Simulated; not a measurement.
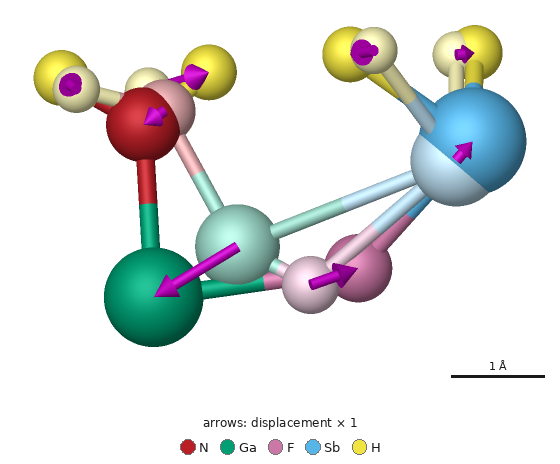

A relaxation of GaSbNH$_{4}$F. The starting structure is drawn faded, the final one solid; purple arrows show the displacements, at their true length. The two geometries are superimposed by the best rigid fit.

A ball-and-stick model, seen at a tilt.

The run was meant to prepare an end point of a later path (torsion) calculation, from a guessed geometry; whether the relaxed structure still is that end point isn't judged here.

Level of theory: RKS r2SCAN-D4/def2-SVP. Settings: no spin polarisation; force threshold 0.015 eV/Å; at most 40 steps.

What happened in the run?

After 25 accepted moves (27 points after the start) the energy has fallen by 6327.6 kJ/mol. Largest force component: 320 eV/Å at the start, 0.013 eV/Å at the end. The line search rejected the trial steps at points 19, 21 of the run, counted from 0. The forces were under the threshold at step 17 (counted from 0), but the run went on from there. The largest move after the best rigid fit is that of the Ga atom, 1.06 Å. By element the largest moves are Ga 1.06 Å, H 0.99 Å, F 0.57 Å, N 0.29 Å, Sb 0.27 Å. Among the contacts that change: F–Ga 0.931 → 2.228 Å, Ga–Sb 2.694 → 3.911 Å, Ga–N 1.689 → 1.883 Å, F–Sb 2.163 → 2.010 Å. Bond angles that change, for instance: N–Ga–F 146.5° → 85.3°, Ga–F–Sb 115.2° → 134.6°, Ga–N–H 114.3° → 125.0°. Among other motions, groups turn about F–Sb by about 45°, F–Ga by about 40°.

The r2SCAN-D4/def2-SVP relaxation behind this (8 atoms in its input) took 71 s of wall time on 2 threads of Intel Xeon Platinum 8488C (Sapphire Rapids), with a peak memory of 0.19 GiB. Launch command: `dft run input.yaml --threads 2 --pin off --max-ram 3072MiB --backend cpu --events-out ev --progress --plain --runs-dir out`. The host was shared, and the program was a development build.
